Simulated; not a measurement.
**Two runs on CH₅ClOSi₂**

System: CH₅ClOSi₂.
Method of run A: RKS PBE-D4/def2-TZVPP.

The geometry comes from this level: PBE0-D4/def2-TZVP. Text and figures count atoms from 1; the logs count them from 0 in places.

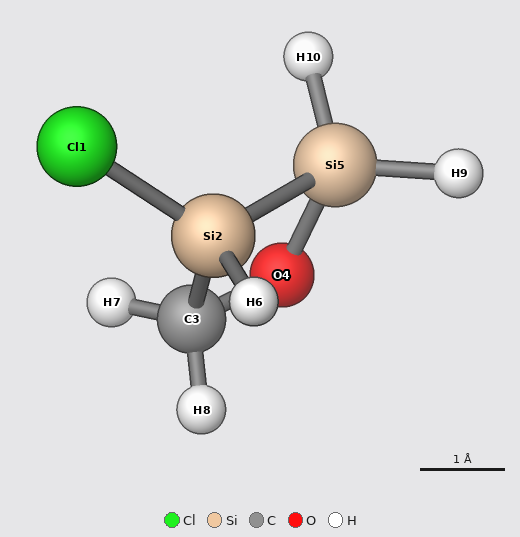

The input geometry (ball-and-stick view, seen at a tilt; atoms are numbered from 1 in the order of the input).

## The input, run A
```yaml
crystal:
  periodic: [false, false, false]
  atoms:
    - {symbol: Cl, position_ang: [-2.838639, -0.171340, -0.386528]}
    - {symbol: Si, position_ang: [-1.021884, 0.048358, 0.553168]}
    - {symbol: C, position_ang: [0.323259, -1.217288, 0.040154]}
    - {symbol: O, position_ang: [1.370415, -0.309445, -0.366697]}
    - {symbol: Si, position_ang: [0.722299, 1.233872, -0.422121]}
    - {symbol: H, position_ang: [-1.295656, 0.123260, 2.011123]}
    - {symbol: H, position_ang: [0.024029, -1.853756, -0.798242]}
    - {symbol: H, position_ang: [0.692312, -1.858819, 0.845330]}
    - {symbol: H, position_ang: [1.555217, 2.205567, 0.335223]}
    - {symbol: H, position_ang: [0.551949, 1.748492, -1.808407]}
basis:
  gaussian: {orbitals: def2-TZVPP}
hamiltonian: {xc: pbe, dispersion: d4}
output: {forces: true, orbitals: {seedname: orbitals}}
```

Launched with:
```bash
dft run in.yaml --threads 4 --pin off --events-out ev --progress --plain --max-ram 10444MiB
```

Hardware: 4 threads of Arm Neoverse V1, 23 GiB of memory available, shared host.

## Output (run A)
```
Functional definition: PBE
  parameter kappa = 0.804
  parameter beta = 0.06672455060314922
  exchange = pbe_x(kappa = kappa, mu = beta*pi^2/3)
  correlation = pbe_c(beta = beta)
1496 factors; their error is unknown
mean field evaluation 1: about -31421.0921 eV, gradient 6.5e1 eV
mean field evaluation 2: about -31339.5283 eV, gradient 1.9e2 eV
mean field evaluation 4: about -31429.2358 eV, gradient 2.2e1 eV
mean field evaluation 8: about -31430.1274 eV, gradient 1.4e-1 eV
mean field evaluation 16: about -31430.0799 eV, gradient 5.5e-3 eV
mean field -31430.07994433 eV, -1155.0341338809 hartree, gradient 6.6e-5 eV, S^2 0.000000; 0 other end points of the search recorded, 0 dependent functions left out
the calculation of the forces begins
reference -31430.07999041 eV, -1155.0341355741 hartree; 32, 32 occupied and 226, 226 virtual orbitals, 1496 factors
Total energy: -31430.35625880 eV, -1155.0442882501 hartree
Atom 0 at    -2.838639    -0.171340    -0.386528 Å, force    -0.269879    -0.028373    -0.128963 eV/Å
Atom 1 at    -1.021884     0.048358     0.553168 Å, force    -0.006860     0.083822     0.045127 eV/Å
Atom 2 at     0.323259    -1.217288     0.040154 Å, force    -0.190932    -0.155856     0.074260 eV/Å
Atom 3 at     1.370415    -0.309445    -0.366697 Å, force     0.598301    -0.163903    -0.112249 eV/Å
Atom 4 at     0.722299     1.233872    -0.422121 Å, force    -0.194427     0.364246     0.013655 eV/Å
Atom 5 at    -1.295656     0.123260     2.011123 Å, force    -0.021252     0.010079     0.189936 eV/Å
Atom 6 at     0.024029    -1.853756    -0.798242 Å, force    -0.079291    -0.150186    -0.167074 eV/Å
Atom 7 at     0.692312    -1.858819     0.845330 Å, force     0.068976    -0.151959     0.173527 eV/Å
Atom 8 at     1.555217     2.205567     0.335223 Å, force     0.110794     0.119280     0.077838 eV/Å
Atom 9 at     0.551949     1.748492    -1.808407 Å, force    -0.015429     0.072851    -0.166057 eV/Å
Dipole moment:     0.014084     0.004042     0.138367 e Å
```

The input of run B differs as follows (lines with − go, lines with + come):
```diff
-hamiltonian: {xc: pbe, dispersion: d4}
+hamiltonian: {xc: {name: wB97M-V}}
```

Predict how the results change.

The total energies belong to different models, so their difference says nothing on which is more stable or more accurate. The largest force goes from 0.630 to 0.337 eV/Å. The HOMO goes from −6.56 to −9.77 eV. The LUMO goes from −1.52 to 1.06 eV. The dipole moment goes from 0.67 to 0.78 D. On the same kind of shared host run B took about 4 times as long.

## Output (run B)
```
Functional definition: wB97M-V
  parameter omega = 0.3/bohr
  parameter cx = 0.15
  parameter cx01 = 1.007
  parameter cx10 = 0.259
  parameter css00 = 0.443
  parameter css04 = -1.437
  parameter css10 = -4.535
  parameter css20 = -3.390
  parameter css43 = 4.278
  parameter cos00 = 1.000
  parameter cos10 = 1.358
  parameter cos20 = 2.924
  parameter cos21 = -8.812
  parameter cos60 = -1.390
  parameter cos61 = 9.142
  parameter b = 6.0
  parameter c = 0.01
  gx(w, u) = 1 - cx + cx01*u + cx10*w
  gss(w, u) = css00 + css04*u^4 + css10*w + css20*w^2 + css43*w^4*u^3
  gos(w, u) = cos00 + cos10*w + (cos20 + cos21*u)*w^2 + (cos60 + cos61*u)*w^6
  exchange = spin_sum(e_x_unif_sr(omega)*gx(b97_w, b97_u_x)) + cx*exact_x_sr(omega) + exact_x_lr(omega)
  correlation = spin_sum(e_c_pw_mod_same_spin*gss(b97_w, b97_u_same))
      + integral(e_c_pw_mod_opposite_spin*gos(b97_w_opposite, b97_u_opposite)) + vv10(b, c)
1518 factors; their error is unknown
316 factors; integrals over basis functions are off by at most 2.5e-5 eV
mean field evaluation 1: about -31439.9477 eV, gradient 4.6e1 eV
mean field evaluation 2: about -31438.5579 eV, gradient 5.6e1 eV
mean field evaluation 4: about -31444.0517 eV, gradient 2.4e0 eV
mean field evaluation 8: about -31444.0778 eV, gradient 4.1e-2 eV
mean field evaluation 16: about -31444.0953 eV, gradient 6.9e-5 eV
mean field -31444.09533828 eV, -1155.5491901086 hartree, gradient 6.9e-5 eV, S^2 0.000000; 0 other end points of the search recorded, 0 dependent functions left out
the calculation of the forces begins
reference -31444.09539197 eV, -1155.5491920815 hartree; 32, 32 occupied and 226, 226 virtual orbitals, 1518 factors
Total energy: -31444.09539197 eV, -1155.5491920815 hartree
Atom 0 at    -2.838639    -0.171340    -0.386528 Å, force    -0.041547    -0.013371    -0.031471 eV/Å
Atom 1 at    -1.021884     0.048358     0.553168 Å, force     0.121884     0.032920     0.156158 eV/Å
Atom 2 at     0.323259    -1.217288     0.040154 Å, force    -0.216626    -0.237524     0.101151 eV/Å
Atom 3 at     1.370415    -0.309445    -0.366697 Å, force     0.140806     0.115324    -0.056577 eV/Å
Atom 4 at     0.722299     1.233872    -0.422121 Å, force     0.044995     0.183379    -0.056087 eV/Å
Atom 5 at    -1.295656     0.123260     2.011123 Å, force     0.034819    -0.019234    -0.173139 eV/Å
Atom 6 at     0.024029    -1.853756    -0.798242 Å, force     0.032676     0.049128     0.071379 eV/Å
Atom 7 at     0.692312    -1.858819     0.845330 Å, force    -0.028111     0.050353    -0.081749 eV/Å
Atom 8 at     1.555217     2.205567     0.335223 Å, force    -0.104307    -0.108263    -0.090882 eV/Å
Atom 9 at     0.551949     1.748492    -1.808407 Å, force     0.015410    -0.052712     0.161216 eV/Å
Dipole moment:    -0.016218     0.028523     0.158061 e Å
```

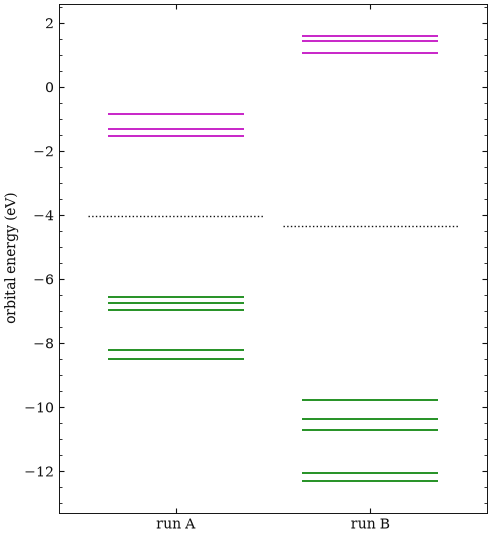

The five highest filled and three lowest empty orbital energies of the two runs; the dotted lines part filled from empty levels. The HOMO–LUMO gap is 5.04 eV in run A and 10.83 eV in run B.

## The two runs side by side

| quantity | run A | run B |
| --- | --- | --- |
| outcome | converged | converged |
| total energy (hartree) | −1155.044288 | −1155.549192 |
| HOMO (eV) | −6.56 | −9.77 |
| LUMO (eV) | −1.52 | 1.06 |
| dipole moment (D) | 0.67 | 0.78 |
| largest force (eV/Å) | 0.630 | 0.337 |
| basis functions | 258 | 258 |
| wall time (shared host) | 3.5 s | 14 s |
